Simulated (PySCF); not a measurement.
## Electronic structure of SnTe in real space

```xyz
2

Sn    0.0000    0.0000   -1.3203
Te    0.0000    0.0000    1.2187
```

Core potentials replace the inner electrons of Sn and Te.

Level of theory: PBE0/def2-SVP, non-relativistic Hamiltonian with scalar-relativistic core potentials where named, at a bond length of 2.539 Å in PySCF.

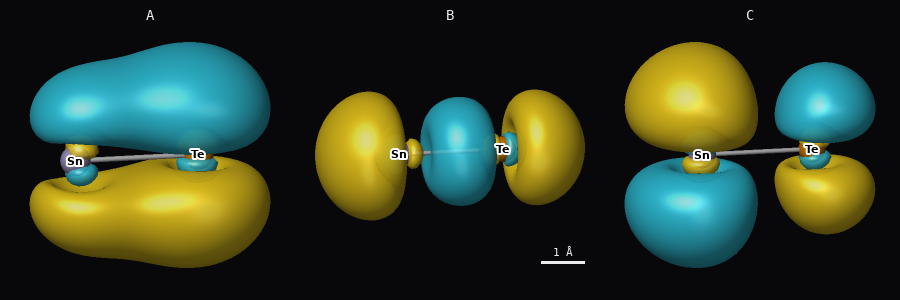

Figure 1. Three frontier orbitals, each drawn at the value that holds 80 % of its norm (yellow and cyan are the two phases), in no order; of a degenerate pair one member is drawn.

> Label each orbital by symmetry, say whether it is occupied, and order them by energy.

Orbital B: σ, occupied, −6.98 eV; shared between the atoms (Sn 50 %, Te 50 %).
Orbital A: π, occupied, −6.62 eV; mainly on Te (75 %).
Orbital C: π, empty, −2.64 eV; mainly on Sn (75 %).

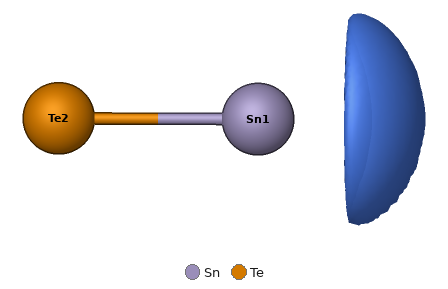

Figure 2. Isosurface of the electron localisation function at 0.85 (blue), seen from one side. Core shells and regions of very low density are left out.

> Where are the electrons localised?

At this value the surface marks out one lobe on Sn, pointing away from the bonds (lone pairs).


Sn–Te (2.54 Å): the ELF reaches about 0.60 near the midpoint.

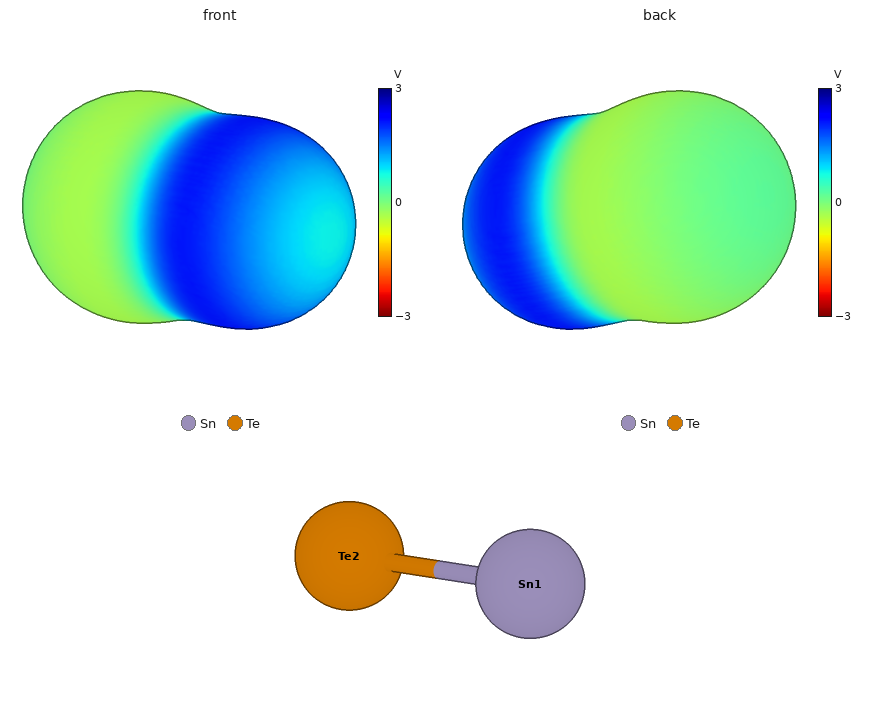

Figure 3. The electrostatic potential painted on the density surface at 0.004 e/bohr³, seen from the front and from behind; the colour scale runs from red (negative) to blue (positive). The bare structure is drawn below in the same view.

> Which sites attract a positive test charge, and which a negative one?

A positive charge is drawn to the negative regions and a negative charge to the positive ones. The most negative region (about −0.3 V, or −7 kcal/mol for a unit charge) lies over Te2, the most positive (about +2.1 V, or +48 kcal/mol for a unit charge) over Sn1.
